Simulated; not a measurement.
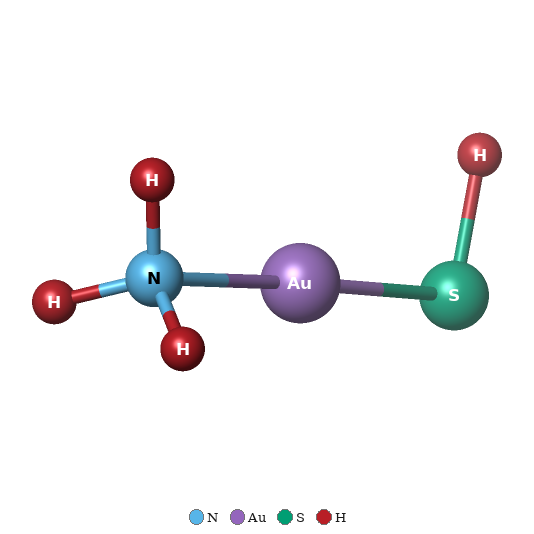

The picture shows the input geometry.

The calculation was set up as follows.

```yaml
crystal:
  periodic: [false, false, false]
  atoms:
    - {symbol: N, position_ang: [-1.042852, 0.650381, -0.730071]}
    - {symbol: Au, position_ang: [0.342966, -0.357314, 0.528642]}
    - {symbol: S, position_ang: [1.762995, -1.428296, 1.906519]}
    - {symbol: H, position_ang: [-1.756407, 0.015908, -1.071857]}
    - {symbol: H, position_ang: [-0.569475, 1.051025, -1.532644]}
    - {symbol: H, position_ang: [-1.503265, 1.403919, -0.231188]}
    - {symbol: H, position_ang: [2.827339, -1.403722, 1.084798]}
basis:
  gaussian: {orbitals: def2-SVP}
magnetization: {spin_polarized: true, initial_magnetization: 0}
hamiltonian: {xc: {name: r2SCAN}}
md: {timestep: 2 fs, n_steps: 20, ensemble: nvt_langevin, temperature: 1500, initial_velocities: maxwell_boltzmann, friction: 0.01, seed: 959}
```

It was started with:

```sh
dft run in.yaml --threads 2 --pin off --events-out ev --progress --plain --max-ram 32768MiB --backend cpu
```

Result (its end):

```
mean field -16080.51768735 eV, -590.9481252436 hartree, gradient 1.6e-5 eV, S^2 0.000000; 1 other end points of the search recorded, 0 dependent functions left out
the calculation of the forces begins
reference -16080.51770346 eV, -590.9481258358 hartree; 23, 23 occupied and 61, 61 virtual orbitals, 929 factors
md step    20: t =    40.00 fs  T =   825.0 K  F+E_penalty+E_count = -16080.51768735 eV  E_kin = 0.746509 eV  (34 SCF iters)
Total energy: -16080.51770346 eV, -590.9481258358 hartree
Atom 0 at    -1.343927     0.807278    -0.627748 Å, force     3.241085     1.075077    -0.995267 eV/Å
Atom 1 at     0.347384    -0.343556     0.476696 Å, force    -0.138673     0.579965     0.090420 eV/Å
Atom 2 at     1.838239    -1.450454     1.804641 Å, force     2.048405     0.245241    -1.012763 eV/Å
Atom 3 at    -0.837581     0.644909    -1.583831 Å, force    -2.019905     0.349141     2.097548 eV/Å
Atom 4 at    -1.425102     1.837069    -0.377465 Å, force     0.072205    -1.837334    -0.446088 eV/Å
Atom 5 at    -2.121207     0.239019    -0.343292 Å, force    -0.682064    -0.242395    -0.518162 eV/Å
Atom 6 at     3.197483    -1.247512     1.193526 Å, force    -2.521053    -0.169694     0.784312 eV/Å
Dipole moment:    -0.866555     0.745463    -0.837272 e Å
```

Self-consistency was reached.

Timing: the calculation behind this (7 atoms in its input) took 5.6 min on 2 threads (processor not recorded). The program was a development build.
